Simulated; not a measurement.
## Geometry relaxation, with input and output: ZrHCSe$_{2}$ (part 1 of 2)

- system: ZrHCSe$_{2}$ (slab, 5 atoms in the cell)
- method: DFT PBE+D3(BJ), scalar-relativistic, plane waves, PAW, PAW set soft_1, spin-polarised

The input holds or restrains some coordinates. Forces given for the steps count only the free coordinates.

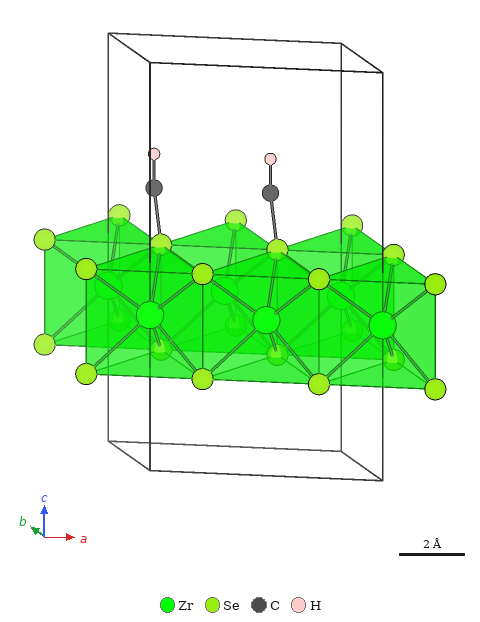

The structure as given in the input (polyhedral view of the 2 × 1 repeat of the cell, with the vacuum cut short, seen slightly off an axis; polyhedra are completed across the faces of the cell). An atom can appear more than once, as a periodic image.

### Results in brief

- outcome: converged under the restraints of the input
- electrons treated: 49
- free energy: −15388.6439 eV
- work function, top face: 3.29 eV
- work function, bottom face: 5.09 eV
- Fermi energy: 0.765 eV
- gap on the k-point mesh: none (metallic)
- net moment of the cell: 1.22 μB
- integrated absolute moment: 1.87 μB
- final volume: 232.40 Å³
- work function (upper face): 3.29 eV
- largest force (length of the vector) at the end, held atoms and coordinates included: 1.124 eV/Å
- hardware: 1 thread of Arm Neoverse V1, 24 GiB of memory available, shared host
- wall time: 4.7 min
- peak memory: 0.74 GiB

### Remarks

Warnings of the run: the exchange-correlation potential is rough where the density is thin.

### Input file
```yaml
crystal:
  lattice:
    - [3.6643111555, 0.0, 0.0]
    - [-1.8321555777, 3.1733865481, 0.0]
    - [0.0, 0.0, 19.9858893648]
  atoms:
    - { symbol: Zr, position: [0.0, 0.0, 0.2848482036] }
    - { symbol: Se, position: [0.3333333333, 0.6666666667, 0.3695552012] }
    - { symbol: Se, position: [0.3333333333, 0.6666666667, 0.200141206] }
    - { symbol: C, position: [0.3333333333, 0.8333333333, 0.4530637859], spin: 1.0 }
    - { symbol: H, position: [0.3333333333, 0.8333333333, 0.5081026176] }
basis:
  ecutwfc: 420
kpoints:
  mp_grid: { grid: [9, 9, 1] }
hamiltonian:
  xc: pbe
  pseudopotentials: { kind: paw, paw: { folder: soft_1 } }
  dispersion: d3bj
scf:
  occupations: { method: gaussian, width: 0.05 }
output:
  forces: true
  eigenvalues: true
  populations: true
  write_density: true
  write_potential: true
  elf: true
  volumetric_format: npy
magnetization:
  spin_polarized: true
relax:
  adjacent_minimum: "off"
  f_tol: 0.025
  max_steps: 16
  constraints: [{ sites: [0, 1, 2] }, { sites: [3, 4], fix: xy }]
efield:
  axis: 3
  dipole_correction: true
  ramp_width: 0.04
```

Launch command:
```bash
dft run input.yaml --threads 1 --pin off --max-ram 3072MiB --backend cpu --events-out ev --progress --plain --runs-dir out
```

### Log
```
Engine: dft, aarch64-unknown-linux-gnu
Pseudopotentials: kind: paw
Pseudopotential: Zr, paw, valence charge 12, recommended cutoff 420 eV (normal), [file]
Pseudopotential: Se, paw, valence charge 16, recommended cutoff 420 eV (normal), [file]
Pseudopotential: C, paw, valence charge 4, recommended cutoff 420 eV (normal), [file]
Pseudopotential: H, paw, valence charge 1, recommended cutoff 420 eV (normal), [file]
Functional definition: PBE
  parameter kappa = 0.804
  parameter beta = 0.06672455060314922
  exchange = pbe_x(kappa = kappa, mu = beta*pi^2/3)
  correlation = pbe_c(beta = beta)
Crystal: 5 atoms, lattice volume = 232.401 Å³
Basis set: ecut = 420 eV, 4507 PW (Γ), exchange–correlation on 50×50×270 points (8 copies of the dense FFT grid, shifted against one another)
Bands: 30, of which v1, the nominal top of the filled ones, is band 25 counted from 1 (24 counted from 0)
Symmetry: 1 space group operations
k-points: 41 of 81 (time reversal used)
Non-local potential: Zr, projectors of the file, l = 0: 3, l = 1: 2, l = 2: 2, l = 3: 1
Non-local potential: Se, projectors of the file, l = 0: 2, l = 1: 2, l = 2: 3, l = 3: 1
Non-local potential: C, projectors of the file, l = 0: 2, l = 1: 2, l = 2: 1
Non-local potential: H, projectors of the file, l = 0: 2, l = 1: 1
PAW form: soft (Blöchl's): semilocal exchange-correlation on the pseudo side does not see the compensation charge
PAW one-centre angular grid: Zr, 590 points (default); XC on 64 Gauss nodes
PAW one-centre angular grid: Se, 590 points (default); XC on 64 Gauss nodes
PAW one-centre angular grid: C, 110 points (default); XC on 64 Gauss nodes
PAW one-centre angular grid: H, 110 points (default); XC on 64 Gauss nodes
Initial density: superposition of atomic densities (neutral atoms: chi_scale 0, normalization atom)
Starting moments: Σ|m| = 1 μB on 1 of 5 sites
Initial wavefunctions: pseudopotential atomic-orbital guess
Functional: x = pbe(κ = 0.804, μ = 0.2195149727645171), c = pbe(β = 0.06672455060314922)
SCF iter   1: F=—  HF=-15386.589639 eV  |F-HF|=—  |Δ(HF+E_count)|=         —  Δρ=1.74e-2 (↑1.49e-2 ↓1.74e-2)  dr2=9.98e0  dr2_m=6.15e-2  M=0.997 μB ∫|m|=1.038 μB  β_m=1.00  ethr=3.10e-3  p=-0.000 e·Å  D=-1.30e-5 V/Å  ΔV_dip=0.00 eV  dr2_dipole=3.15e0  V_vac-E_F(+/−)=5.85/5.85 eV  ⟨swp⟩=7.9  Hψ=11607  notcnv=0
Mixer restart at iter 1: flushing history
efield: sawtooth ramp at fractional position 0.8341 (placed from the atoms, in the widest stretch of the axis that holds none; the zero of the levels goes with the place), width 0.0400; the density the first Hamiltonian is built on has a dipole p = -0.000 e·Å; the dipole correction subtracts the counter field D = -1.30e-5 V/Å, which shifts the + side's vacuum level by +0.00 eV against the − side's; the planar-averaged density in the ramp window peaks in size at 9.1e-6 e/Å³
preconditioner: auto → LDOS  [metal: Δε(μ)=0.019 eV  Ē_g=8.539 eV  σ=0.050 eV  W_gap=0.21  n_scr=42 (ndim 8)  ℏωp=11.2 eV  f_vac=0.568  D(μ)=4.65/eV (n_scr^D=12)]
spin=Collinear: LDOS preconditioning applied to the charge; magnetization (m = ρ↑ − ρ↓) channel mixes plain (no charge-response kernel on spin).
SCF iter   2: F=—  HF=-15387.695477 eV  |F-HF|=—  |Δ(HF+E_count)|=    1.11e0  Δρ=1.09e-2 (↑9.86e-3 ↓1.09e-2)  dr2=4.50e0  dr2_m=9.18e-3  M=1.148 μB ∫|m|=1.214 μB  β_m=0.46  ethr=3.10e-3  p=0.041 e·Å  D=3.20e-2 V/Å  ΔV_dip=-0.64 eV  dr2_dipole=1.51e0  V_vac-E_F(+/−)=5.01/5.65 eV  ⟨swp⟩=2.0  Hψ=4201  notcnv=0  defer=65
density mixer auto → msr1: a metal under ldos (density of states about μ 1.15 of a free-electron gas's, 42 screened modes)
SCF iter   3: F=—  HF=-15388.544822 eV  |F-HF|=—  |Δ(HF+E_count)|=   8.49e-1  Δρ=7.06e-3 (↑7.06e-3 ↓5.95e-3)  dr2=2.44e-1  dr2_m=4.20e-2  M=1.298 μB ∫|m|=1.464 μB  β_m=0.69  ethr=3.10e-3  p=0.116 e·Å  D=9.06e-2 V/Å  ΔV_dip=-1.81 eV  dr2_dipole=3.09e-2  V_vac-E_F(+/−)=3.48/5.29 eV  ⟨swp⟩=3.5  Hψ=4354  notcnv=0  defer=65
SCF iter   4: F=—  HF=-15388.616707 eV  |F-HF|=—  |Δ(HF+E_count)|=         —  Δρ=3.55e-3 (↑3.55e-3 ↓3.13e-3)  dr2=4.62e-2  dr2_m=1.88e-2  M=1.348 μB ∫|m|=1.632 μB  β_m=0.69  ethr=4.98e-4  p=0.109 e·Å  D=8.47e-2 V/Å  ΔV_dip=-1.69 eV  dr2_dipole=5.46e-3  V_vac-E_F(+/−)=3.48/5.18 eV  ⟨swp⟩=3.2  Hψ=4386  notcnv=0  defer=59
SCF iter   5: F=—  HF=-15388.624770 eV  |F-HF|=—  |Δ(HF+E_count)|=   8.06e-3  Δρ=2.01e-3 (↑1.67e-3 ↓2.01e-3)  dr2=3.86e-3  dr2_m=6.57e-3  M=1.333 μB ∫|m|=1.702 μB  β_m=0.85  ethr=9.44e-5  p=0.110 e·Å  D=8.55e-2 V/Å  ΔV_dip=-1.71 eV  dr2_dipole=4.80e-4  V_vac-E_F(+/−)=3.42/5.13 eV  ⟨swp⟩=2.2  Hψ=3693  notcnv=0  defer=63
SCF iter   6: F=—  HF=-15388.632292 eV  |F-HF|=—  |Δ(HF+E_count)|=   7.52e-3  Δρ=1.03e-3 (↑1.03e-3 ↓9.86e-4)  dr2=2.78e-3  dr2_m=1.82e-3  M=1.308 μB ∫|m|=1.771 μB  β_m=0.91  ethr=7.87e-6  p=0.106 e·Å  D=8.26e-2 V/Å  ΔV_dip=-1.65 eV  dr2_dipole=6.30e-4  V_vac-E_F(+/−)=3.44/5.09 eV  ⟨swp⟩=2.5  Hψ=4886  notcnv=0  defer=64
SCF iter   7: F=—  HF=-15388.634837 eV  |F-HF|=—  |Δ(HF+E_count)|=   2.54e-3  Δρ=4.18e-4 (↑4.18e-4 ↓3.65e-4)  dr2=1.08e-3  dr2_m=2.04e-4  M=1.269 μB ∫|m|=1.832 μB  β_m=0.88  ethr=5.66e-6  p=0.114 e·Å  D=8.86e-2 V/Å  ΔV_dip=-1.77 eV  dr2_dipole=1.95e-4  V_vac-E_F(+/−)=3.32/5.09 eV  ⟨swp⟩=2.9  Hψ=4850  notcnv=0  defer=64
SCF iter   8: F=—  HF=-15388.635370 eV  |F-HF|=—  |Δ(HF+E_count)|=   5.33e-4  Δρ=2.12e-4 (↑2.05e-4 ↓2.12e-4)  dr2=3.43e-4  dr2_m=7.65e-5  M=1.251 μB ∫|m|=1.857 μB  β_m=0.94  ethr=2.20e-6  p=0.114 e·Å  D=8.91e-2 V/Å  ΔV_dip=-1.78 eV  dr2_dipole=9.74e-5  V_vac-E_F(+/−)=3.31/5.09 eV  ⟨swp⟩=2.0  Hψ=4540  notcnv=0  defer=65
SCF iter   9: F=—  HF=-15388.635655 eV  |F-HF|=—  |Δ(HF+E_count)|=   2.85e-4  Δρ=1.08e-4 (↑9.07e-5 ↓1.08e-4)  dr2=5.42e-5  dr2_m=1.48e-5  M=1.233 μB ∫|m|=1.872 μB  β_m=0.87  ethr=6.99e-7  p=0.115 e·Å  D=8.99e-2 V/Å  ΔV_dip=-1.80 eV  dr2_dipole=4.19e-6  V_vac-E_F(+/−)=3.29/5.08 eV  ⟨swp⟩=2.0  Hψ=4450  notcnv=0  defer=65
SCF iter  10: F=—  HF=-15388.635710 eV  |F-HF|=—  |Δ(HF+E_count)|=   5.57e-5  Δρ=4.56e-5 (↑4.56e-5 ↓2.85e-5)  dr2=7.60e-6  dr2_m=2.27e-6  M=1.225 μB ∫|m|=1.880 μB  β_m=0.91  ethr=1.11e-7  p=0.116 e·Å  D=9.06e-2 V/Å  ΔV_dip=-1.81 eV  dr2_dipole=1.13e-6  V_vac-E_F(+/−)=3.28/5.09 eV  ⟨swp⟩=2.0  Hψ=4492  notcnv=0  defer=65
SCF iter  11: F=-15388.635721 eV  HF=-15388.635721 eV  |F-HF|=2.11e-8  |Δ(HF+E_count)|=   1.04e-5  Δρ=1.35e-5 (↑1.24e-5 ↓1.35e-5)  dr2=6.84e-7  dr2_m=2.05e-7  M=1.221 μB ∫|m|=1.885 μB  ethr=1.55e-8  p=0.116 e·Å  D=9.06e-2 V/Å  ΔV_dip=-1.81 eV  dr2_dipole=7.03e-10  V_vac-E_F(+/−)=3.28/5.09 eV  ⟨swp⟩=16.1  Hψ=23178  notcnv=0
SCF 1 converged in 11 iterations: F = -15388.635721 eV  dr2 = 6.84e-7
  greatest PAW one-centre occupation: 1.000 electrons in one spin orbital (limit 2), on the Se atom at site 1 (counted from 0), in its partial waves of l = 2
relax step   1: F+E_penalty+E_count = -15388.63572065 eV  Δ(F+E_penalty+E_count) = +0.000e0 eV  max|allowed force component| = 6.457e-1 eV/Å  Δτ_max = 0.0000 Å  (11 SCF iters, dr2 threshold 1.56e-5 eV, accepted)
Initial density: handed on by an earlier stage of this run
Starting moments: Σ|m| = 1 μB on 1 of 5 sites; this step starts from the density that it was given
Initial wavefunctions: those handed on with the density
iter 1 solved again at ethr=5.41e-6 eV; its pass at ethr=3.10e-3 eV (dr2=2.65e-3 eV) is discarded
SCF iter   1: F=—  HF=-15388.641029 eV  |F-HF|=—  |Δ(HF+E_count)|=         —  Δρ=6.57e-4 (↑5.77e-4 ↓6.57e-4)  dr2=2.06e-3  dr2_m=6.92e-5  M=1.217 μB ∫|m|=1.880 μB  β_m=1.00  ethr=5.41e-6  p=0.116 e·Å  D=9.06e-2 V/Å  ΔV_dip=-1.81 eV  dr2_dipole=7.27e-5  V_vac-E_F(+/−)=3.27/5.08 eV  ⟨swp⟩=2.0  Hψ=7380  notcnv=0  defer=63
efield: sawtooth ramp at fractional position 0.8341 (handed on by an earlier solve), width 0.0400; the density the first Hamiltonian is built on has a dipole p = 0.116 e·Å; the dipole correction subtracts the counter field D = 9.06e-2 V/Å, which shifts the + side's vacuum level by -1.81 eV against the − side's; the planar-averaged density in the ramp window peaks in size at 9.5e-6 e/Å³
preconditioner: auto → LDOS  [metal: Δε(μ)=0.034 eV  Ē_g=8.393 eV  σ=0.050 eV  W_gap=0.35  n_scr=10 (ndim 8)  ℏωp=11.2 eV  f_vac=0.591  D(μ)=1.61/eV (n_scr^D=6)]
spin=Collinear: LDOS preconditioning applied to the charge; magnetization (m = ρ↑ − ρ↓) channel mixes plain (no charge-response kernel on spin).
SCF iter   2: F=—  HF=-15388.642198 eV  |F-HF|=—  |Δ(HF+E_count)|=   1.17e-3  Δρ=3.67e-4 (↑3.36e-4 ↓3.67e-4)  dr2=5.52e-4  dr2_m=8.38e-6  M=1.216 μB ∫|m|=1.878 μB  β_m=0.43  ethr=4.21e-6  p=0.117 e·Å  D=9.12e-2 V/Å  ΔV_dip=-1.82 eV  dr2_dipole=1.19e-5  V_vac-E_F(+/−)=3.26/5.08 eV  ⟨swp⟩=2.0  Hψ=3079  notcnv=0  defer=63
density mixer auto → msr1: a metal under ldos (density of states about μ 0.93 of a free-electron gas's, 42 screened modes)
SCF iter   3: F=—  HF=-15388.642856 eV  |F-HF|=—  |Δ(HF+E_count)|=   6.58e-4  Δρ=1.46e-4 (↑1.46e-4 ↓1.02e-4)  dr2=5.72e-5  dr2_m=1.16e-5  M=1.216 μB ∫|m|=1.877 μB  β_m=0.66  ethr=1.13e-6  p=0.117 e·Å  D=9.09e-2 V/Å  ΔV_dip=-1.82 eV  dr2_dipole=1.71e-6  V_vac-E_F(+/−)=3.27/5.09 eV  ⟨swp⟩=2.0  Hψ=3314  notcnv=0  defer=64
SCF iter   4: F=—  HF=-15388.642894 eV  |F-HF|=—  |Δ(HF+E_count)|=   3.87e-5  Δρ=2.65e-5 (↑2.65e-5 ↓2.58e-5)  dr2=2.86e-6  dr2_m=5.98e-7  M=1.217 μB ∫|m|=1.876 μB  β_m=0.72  ethr=1.17e-7  p=0.116 e·Å  D=9.02e-2 V/Å  ΔV_dip=-1.80 eV  dr2_dipole=3.42e-7  V_vac-E_F(+/−)=3.28/5.09 eV  ⟨swp⟩=2.0  Hψ=3227  notcnv=0  defer=64
SCF iter   5: F=-15388.642898 eV  HF=-15388.642898 eV  |F-HF|=1.21e-7  |Δ(HF+E_count)|=   3.33e-6  Δρ=6.37e-6 (↑6.37e-6 ↓6.34e-6)  dr2=2.89e-7  dr2_m=5.27e-8  M=1.217 μB ∫|m|=1.876 μB  ethr=5.84e-9  p=0.116 e·Å  D=9.00e-2 V/Å  ΔV_dip=-1.80 eV  dr2_dipole=2.89e-8  V_vac-E_F(+/−)=3.29/5.09 eV  ⟨swp⟩=12.5  Hψ=19720  notcnv=0
SCF 2 converged in 5 iterations: F = -15388.642898 eV  dr2 = 2.89e-7
relax step   2: F+E_penalty+E_count = -15388.64289773 eV  Δ(F+E_penalty+E_count) = -7.177e-3 eV  max|allowed force component| = 1.814e-1 eV/Å  Δτ_max = 0.0204 Å  (5 SCF iters, dr2 threshold 2.61e-5 eV, accepted)
SCF iter   1: F=—  HF=-15388.643075 eV  |F-HF|=—  |Δ(HF+E_count)|=         —  Δρ=4.77e-4 (↑3.85e-4 ↓4.77e-4)  dr2=9.85e-4  dr2_m=8.73e-5  M=1.213 μB ∫|m|=1.870 μB  β_m=1.00  ethr=1.92e-5  p=0.116 e·Å  D=9.00e-2 V/Å  ΔV_dip=-1.80 eV  dr2_dipole=6.64e-5  V_vac-E_F(+/−)=3.29/5.08 eV  ⟨swp⟩=2.4  Hψ=5012  notcnv=0  defer=61
efield: sawtooth ramp at fractional position 0.8341 (handed on by an earlier solve), width 0.0400; the density the first Hamiltonian is built on has a dipole p = 0.116 e·Å; the dipole correction subtracts the counter field D = 9.00e-2 V/Å, which shifts the + side's vacuum level by -1.80 eV against the − side's; the planar-averaged density in the ramp window peaks in size at 1.0e-5 e/Å³
preconditioner: auto → LDOS  [metal: Δε(μ)=0.035 eV  Ē_g=8.405 eV  σ=0.050 eV  W_gap=0.36  n_scr=10 (ndim 8)  ℏωp=11.2 eV  f_vac=0.592  D(μ)=1.60/eV (n_scr^D=6)]
spin=Collinear: LDOS preconditioning applied to the charge; magnetization (m = ρ↑ − ρ↓) channel mixes plain (no charge-response kernel on spin).
SCF iter   2: F=—  HF=-15388.643650 eV  |F-HF|=—  |Δ(HF+E_count)|=   5.75e-4  Δρ=2.52e-4 (↑2.12e-4 ↓2.52e-4)  dr2=2.58e-4  dr2_m=9.04e-6  M=1.213 μB ∫|m|=1.867 μB  β_m=0.42  ethr=2.01e-6  p=0.116 e·Å  D=9.06e-2 V/Å  ΔV_dip=-1.81 eV  dr2_dipole=7.15e-6  V_vac-E_F(+/−)=3.28/5.09 eV  ⟨swp⟩=2.0  Hψ=3728  notcnv=0  defer=60
density mixer auto → msr1: a metal under ldos (density of states about μ 0.93 of a free-electron gas's, 42 screened modes)
SCF iter   3: F=—  HF=-15388.643893 eV  |F-HF|=—  |Δ(HF+E_count)|=   2.43e-4  Δρ=1.10e-4 (↑1.10e-4 ↓8.57e-5)  dr2=2.64e-5  dr2_m=9.86e-6  M=1.214 μB ∫|m|=1.865 μB  β_m=0.61  ethr=5.27e-7  p=0.116 e·Å  D=9.05e-2 V/Å  ΔV_dip=-1.81 eV  dr2_dipole=3.51e-7  V_vac-E_F(+/−)=3.28/5.09 eV  ⟨swp⟩=2.0  Hψ=3314  notcnv=0  defer=61
SCF iter   4: F=—  HF=-15388.643913 eV  |F-HF|=—  |Δ(HF+E_count)|=   2.00e-5  Δρ=3.86e-5 (↑3.86e-5 ↓3.32e-5)  dr2=4.26e-6  dr2_m=1.27e-6  M=1.215 μB ∫|m|=1.865 μB  β_m=0.80  ethr=5.38e-8  p=0.116 e·Å  D=9.00e-2 V/Å  ΔV_dip=-1.80 eV  dr2_dipole=1.86e-7  V_vac-E_F(+/−)=3.29/5.09 eV  ⟨swp⟩=2.0  Hψ=3189  notcnv=0  defer=61
iter 5 did not close the SCF: its close was put off for a magnetic moment that had not settled (scf_convergence_deferred on its scf_iter line)
SCF iter   5: F=-15388.643918 eV  HF=-15388.643918 eV  |F-HF|=1.20e-7  |Δ(HF+E_count)|=   4.40e-6  Δρ=7.24e-6 (↑7.24e-6 ↓6.15e-6)  dr2=4.09e-7  dr2_m=6.10e-8  M=1.215 μB ∫|m|=1.865 μB  β_m=0.76  ethr=4.20e-9  p=0.115 e·Å  D=8.98e-2 V/Å  ΔV_dip=-1.80 eV  dr2_dipole=9.90e-9  V_vac-E_F(+/−)=3.29/5.09 eV  ⟨swp⟩=12.0  Hψ=19493  notcnv=0
SCF iter   6: F=-15388.643918 eV  HF=-15388.643918 eV  |F-HF|=3.87e-8  |Δ(HF+E_count)|=   1.72e-7  Δρ=3.83e-6 (↑3.42e-6 ↓3.83e-6)  dr2=3.69e-8  dr2_m=2.55e-8  M=1.216 μB ∫|m|=1.865 μB  ethr=8.34e-10  p=0.115 e·Å  D=8.98e-2 V/Å  ΔV_dip=-1.80 eV  dr2_dipole=1.00e-8  V_vac-E_F(+/−)=3.29/5.09 eV  ⟨swp⟩=8.0  Hψ=17493  notcnv=0
SCF 3 converged in 6 iterations: F = -15388.643918 eV  dr2 = 3.69e-8
relax step   3: F+E_penalty+E_count = -15388.64391791 eV  Δ(F+E_penalty+E_count) = -1.020e-3 eV  max|allowed force component| = 1.524e-2 eV/Å  Δτ_max = 0.0126 Å  (6 SCF iters, dr2 threshold 2.06e-6 eV, accepted)
iter 1 solved again at ethr=9.71e-11 eV; its pass at ethr=3.10e-3 eV (dr2=4.76e-8 eV) is discarded
SCF iter   1: F=—  HF=-15388.643918 eV  |F-HF|=—  |Δ(HF+E_count)|=         —  Δρ=3.93e-6 (↑3.39e-6 ↓3.93e-6)  dr2=4.75e-8  dr2_m=2.61e-8  M=1.216 μB ∫|m|=1.865 μB  β_m=1.00  ethr=9.71e-11  p=0.115 e·Å  D=8.98e-2 V/Å  ΔV_dip=-1.80 eV  dr2_dipole=1.43e-8  V_vac-E_F(+/−)=3.29/5.09 eV  ⟨swp⟩=1.0  Hψ=6888  notcnv=0
efield: sawtooth ramp at fractional position 0.8341 (handed on by an earlier solve), width 0.0400; the density the first Hamiltonian is built on has a dipole p = 0.115 e·Å; the dipole correction subtracts the counter field D = 8.98e-2 V/Å, which shifts the + side's vacuum level by -1.80 eV against the − side's; the planar-averaged density in the ramp window peaks in size at 1.1e-5 e/Å³
preconditioner: auto → LDOS  [metal: Δε(μ)=0.035 eV  Ē_g=8.401 eV  σ=0.050 eV  W_gap=0.36  n_scr=10 (ndim 8)  ℏωp=11.2 eV  f_vac=0.592  D(μ)=1.61/eV (n_scr^D=6)]
spin=Collinear: LDOS preconditioning applied to the charge; magnetization (m = ρ↑ − ρ↓) channel mixes plain (no charge-response kernel on spin).
iter 2 did not close the SCF: its close was put off for a magnetic moment that had not settled (scf_convergence_deferred on its scf_iter line)
SCF iter   2: F=-15388.643918 eV  HF=-15388.643918 eV  |F-HF|=6.62e-10  |Δ(HF+E_count)|=   9.25e-8  Δρ=2.34e-6 (↑2.09e-6 ↓2.34e-6)  dr2=2.96e-8  dr2_m=9.01e-9  M=1.216 μB ∫|m|=1.864 μB  β_m=0.53  ethr=9.69e-11  p=0.115 e·Å  D=8.98e-2 V/Å  ΔV_dip=-1.80 eV  dr2_dipole=1.13e-8  V_vac-E_F(+/−)=3.29/5.09 eV  ⟨swp⟩=6.8  Hψ=15383  notcnv=0
density mixer auto → msr1: a metal under ldos (density of states about μ 0.93 of a free-electron gas's, 42 screened modes)
SCF iter   3: F=-15388.643918 eV  HF=-15388.643918 eV  |F-HF|=2.80e-9  |Δ(HF+E_count)|=   5.40e-8  Δρ=1.01e-6 (↑1.01e-6 ↓7.61e-7)  dr2=5.23e-9  dr2_m=1.20e-9  M=1.216 μB ∫|m|=1.864 μB  ethr=6.05e-11  p=0.115 e·Å  D=8.98e-2 V/Å  ΔV_dip=-1.79 eV  dr2_dipole=1.44e-10  V_vac-E_F(+/−)=3.29/5.09 eV  ⟨swp⟩=7.2  Hψ=15345  notcnv=0
SCF 4 converged in 3 iterations: F = -15388.643918 eV  dr2 = 5.23e-9
relax step   4: F+E_penalty+E_count = -15388.64391803 eV  Δ(F+E_penalty+E_count) = -1.117e-7 eV  max|allowed force component| = 1.534e-2 eV/Å  Δτ_max = 0.0000 Å  (3 SCF iters, accepted)
```
